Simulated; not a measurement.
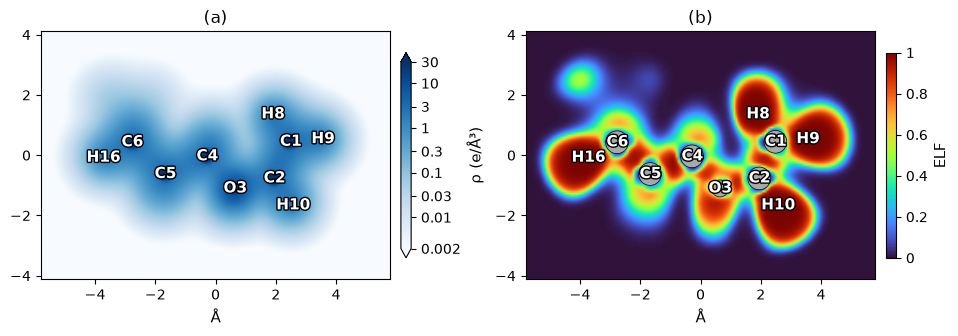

Figure. C6H12O (SMILES C=COCCCC). (a) electron density; (b) ELF on the plane of atoms C2, C1 and H9. Grey discs cover the atomic cores in the ELF map.

Geometry: PBE0-D4/def2-TZVP.

Computed with an electronic-structure code, RKS PBE0-D4/def2-TZVPP.

```xyz
19

C    -0.2242   -3.1644   -0.3805
C    -1.3471   -2.4887   -0.1517
O    -1.5095   -1.1600   -0.0458
C    -0.3495   -0.3630   -0.1852
C    -0.7486    1.0841   -0.0231
C     0.4049    2.0531   -0.2463
C     1.5261    1.9356    0.7749
H     0.7400   -2.6942   -0.5155
H    -0.2710   -4.2428   -0.4367
H    -2.2987   -2.9939   -0.0224
H     0.3877   -0.6662    0.5681
H     0.0960   -0.5345   -1.1750
H    -1.5529    1.2969   -0.7335
H    -1.1680    1.2260    0.9787
H     0.8094    1.9099   -1.2552
H     0.0067    3.0720   -0.2252
H     2.0298    0.9675    0.7225
H     2.2849    2.7049    0.6157
H     1.1427    2.0531    1.7926
```

Read the bonding off the picture.

- The section cuts through C, O and H sites.
- C–C (1.33 Å): the density is about 2.4 e/Å³ at the midpoint; the ELF peaks at about 0.95 between the atoms; a multiple bond.
- C–O (1.34 Å): ρ at the midpoint is about 2.4 e/Å³; the ELF peaks at about 0.90 between the atoms: a shared but strongly polarised pair.
- C–H (1.08 Å): ρ at the midpoint is about 2.1 e/Å³; the ELF climbs to about 1 towards the hydrogen, as it does in any bond to H: a covalent bond by its length.
- C–O (1.41 Å): ρ at the midpoint is about 2 e/Å³, with its minimum of 1.7 e/Å³ about 0.5 Å from C; the ELF peaks at about 0.90 between the atoms; a shared but strongly polarised pair.
- C–C (1.51 Å): ρ at the midpoint is about 1.7 e/Å³; the ELF peaks at about 0.95 between the atoms; a shared electron pair.
- The ELF also peaks beside O3, away from the bonds: lone-pair regions.

Cost: the PBE0-D4/def2-TZVPP single point behind this (19 atoms in its input) took 3.9 s of wall time on one NVIDIA H100 GPU, with 2 threads of AMD EPYC 7R13. The command was `dft run in.yaml --threads 2 --pin off --events-out ev --progress --plain --max-ram 32768MiB --backend cuda --devices 0, --max-vram 18GiB`. The host and GPU were shared, and the program was a development build.
